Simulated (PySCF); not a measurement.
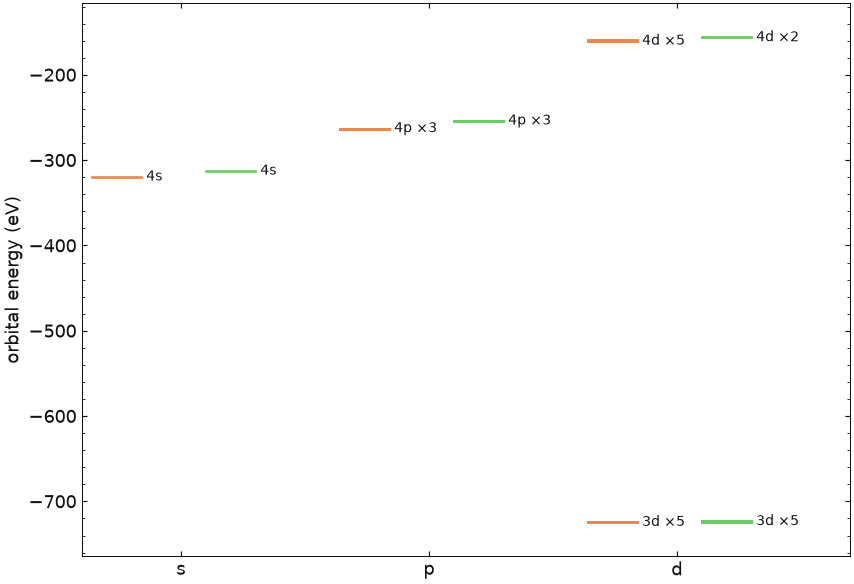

Fig. 1: Orbital energies of the mean field, from the top down to −724.4 eV, by angular momentum, α spin at the left of each column and β at the right; ×n counts the orbitals under one label. The highest filled orbital is 4d β at −156.1 eV, the lowest empty one d β at −133.0 eV.

# Atomic calculation, with input and output: Sb⁸⁺

Sb⁸⁺, configuration 1s2 2s2 2p6 3s2 3p6 3d10 4s2 4p6 4d7, multiplicity 4. Computed at this level: unrestricted HF, jorge-DZP-DKH, spin-free X2C-1e, Gaussian nucleus (PySCF).

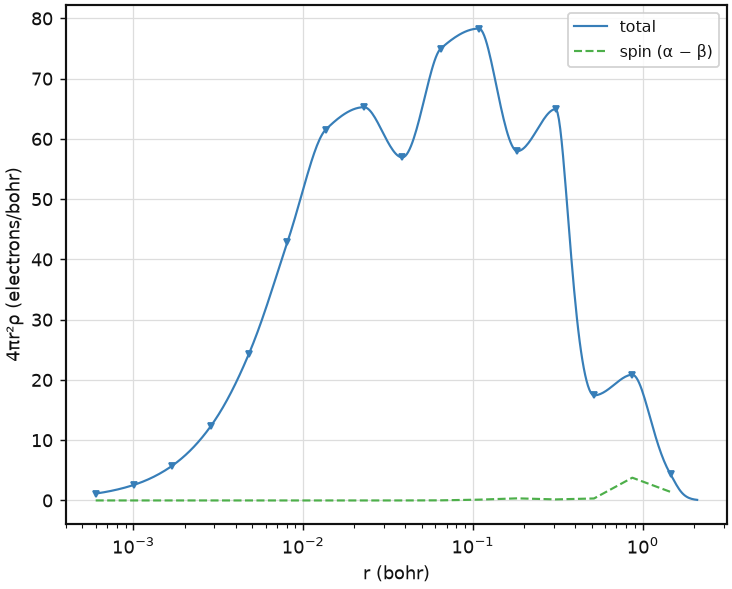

Fig. 2: Spherically averaged radial density 4πr²ρ of the mean field and its spin part; markers are the stored points, which are sparse, and the line is a monotone interpolation between them. The largest stored value is 78.3 electrons/bohr at r = 0.11 bohr. Root-mean-square radii of the shells: 3d 0.326, 3p 0.349, 3s 0.350, 4s 0.816, 4p 0.885, 4d 1.10 bohr.

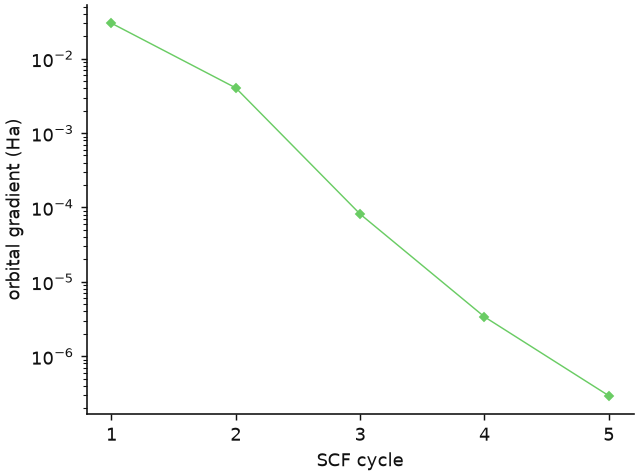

Fig. 3: Convergence: orbital gradient against the SCF cycle. The residual falls at every step. It goes from 0.030 to 2.9×10⁻⁷ in 5 steps.

Input and output of the run follow.

The input:
```python
from pyscf import gto, scf, dft, mp, cc
import basis_set_exchange as bse
mol = gto.M(atom="Sb 0 0 0", charge=8, spin=3, symmetry="D2h",
            basis=gto.basis.parse(bse.get_basis("jorge-DZP-DKH", elements=["Sb"], fmt="nwchem", header=False)),
            nucmod="G")
mf = scf.UHF(mol).sfx2c1e()
mf.irrep_nelec = {'Ag': (8, 7), 'B1g': (2, 2), 'B2g': (2, 1), 'B3g': (2, 1), 'B1u': (3, 3), 'B2u': (3, 3), 'B3u': (3, 3)}
mf.kernel()
```

The script is an equivalent of what the driver set up; the driver started from orbitals of its own, so the log can be shorter than this script's would be, and it computed the properties (radii, ⟨L²⟩, response) afterwards. It held the occupations shell by shell, which the script's counts by irreducible representation don't always enforce.

The run was one of a batch that the task file lists, launched with:
```bash
OMP_NUM_THREADS=1 python <driver script> TASK.json OUT
```

Log (extracts):
```
damping factor = 0
level_shift factor = 0
DIIS = <class 'pyscf.scf.diis.CDIIS'>
diis_start_cycle = 1
diis_space = 10
diis_damp = 0
SCF conv_tol = 1e-09
SCF conv_tol_grad = None
number electrons alpha = 23  beta = 20
cycle= 1 E= -6452.45174883388  delta_E= -0.00775  |g|= 0.03  |ddm|= 0.0508
cycle= 2 E= -6452.45188226091  delta_E= -0.000133  |g|= 0.00405  |ddm|= 0.00683
cycle= 3 E= -6452.4518847962  delta_E= -2.54e-06  |g|= 8.16e-05  |ddm|= 0.00114
cycle= 4 E= -6452.45188479797  delta_E= -1.77e-09  |g|= 3.39e-06  |ddm|= 5.59e-05
cycle= 5 E= -6452.45188479797  delta_E= -9.09e-13  |g|= 2.95e-07  |ddm|= 2.34e-06
converged SCF energy = -6452.45188479797  <S^2> = 3.7518392  2S+1 = 4.0009195
```

Outcome:

```
      quantity                                                                 value
       outcome                                                             converged
  total energy                                                    −6452.4519 hartree
          ⟨S²⟩                                                                 3.752
          ⟨L²⟩                                                                 12.02
SCF iterations                                                                     5
      hardware  1 thread of Arm Neoverse V1, 23 GiB of memory available, shared host
```

What is odd here:

This input holds a deliberate oddity: basis of the neutral atom used for a highly charged ion. The program ran to the end. Its numbers are those of this setting; this run alone doesn't show how far the oddity moves them. Radii and densities are those of the two-component orbitals, without the picture-change correction, so the innermost s shells come out slightly too small (about 1 % for 1s near Z = 40, more for heavier atoms).

Cost: the PySCF run behind this took 0.17 s (wall time) on one thread of Arm Neoverse V1. The machine was shared, so the time is rough. Work shared with other runs, such as the integrals, isn't counted.
